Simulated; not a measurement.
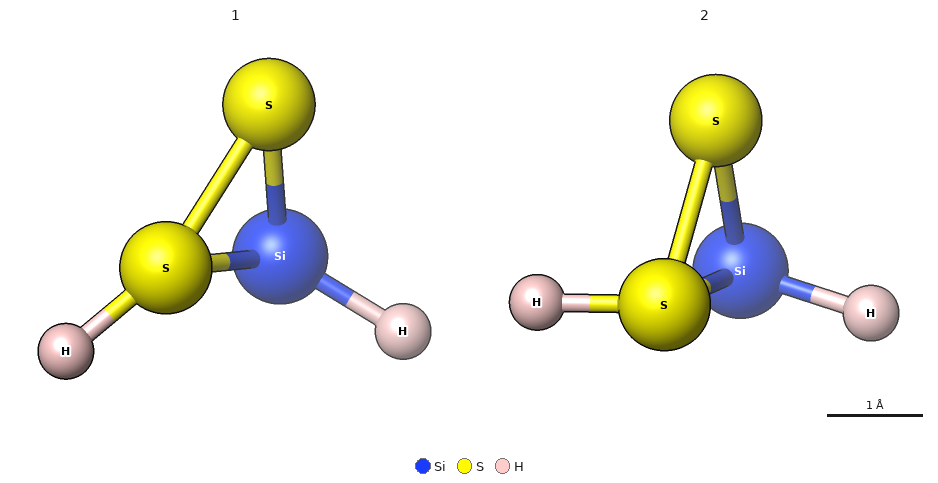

Two geometries of SiH2S2, drawn at one scale. One is the start of a relaxation, the other its converged end. The picture is a ball-and-stick view, seen at a tilt.

Computed with RKS r2SCAN/def2-SVP. Settings: no spin polarisation; force threshold 0.02 eV/Å; at most 50 steps.

Which geometry has the lower energy?

Structure 2 is the relaxed one. The run was meant to prepare an end point of a later path (hydrogen shift) calculation, from a guessed geometry; whether the relaxed structure still is that end point isn't judged here. The energy falls by 2.680 eV in 8 geometry steps. The largest force component goes from 4 to 0.0099 eV/Å. The largest move after the best rigid fit is that of an S atom, 0.56 Å. Largest moves by element: S 0.56 Å, H 0.54 Å, Si 0.34 Å. Some distances before and after: S–Si 2.069 → 2.389 Å, S–Si 2.066 → 2.292 Å, S–S 2.066 → 2.094 Å, H–S 1.380 → 1.364 Å. Among the angles between lasting bonds that change: S–S–H 161.9° → 100.6°, S–Si–H 115.2° → 86.9°, Si–S–H 124.7° → 98.4°. Among other motions, torsion angles change about S–Si by about 25°. The run took of the order of 40 core-seconds on a shared host.
